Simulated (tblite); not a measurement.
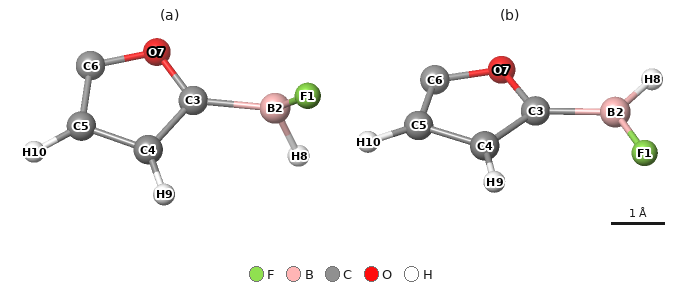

The structure of C4H3BFO (multiplicity 2) before (left) and after (right) a relaxation, at one scale.

The picture is a ball-and-stick view, seen at a tilt.

Computed with GFN2-xTB geometry optimisation, gas phase (tblite). 

**What changed between the two?**

After 70 geometry steps the energy has fallen by 100.9 kJ/mol. The atom that moves furthest after the best rigid fit is H8 (1.48 Å). Largest moves by element: H 1.48 Å, F 1.14 Å, O 0.44 Å, C 0.37 Å, B 0.09 Å. Among the contacts that change: F1–B2 1.444 → 1.322 Å, C3–O7 1.303 → 1.378 Å, B2–C3 1.574 → 1.528 Å, C4–C5 1.382 → 1.411 Å. Bond angles that change, for instance: B2–C3–C4 121.7° → 131.9°, C3–B2–H8 114.8° → 124.3°, B2–C3–O7 128.6° → 120.7°. The run took 0.23 s on 1 thread of Arm Neoverse V2 (shared host).
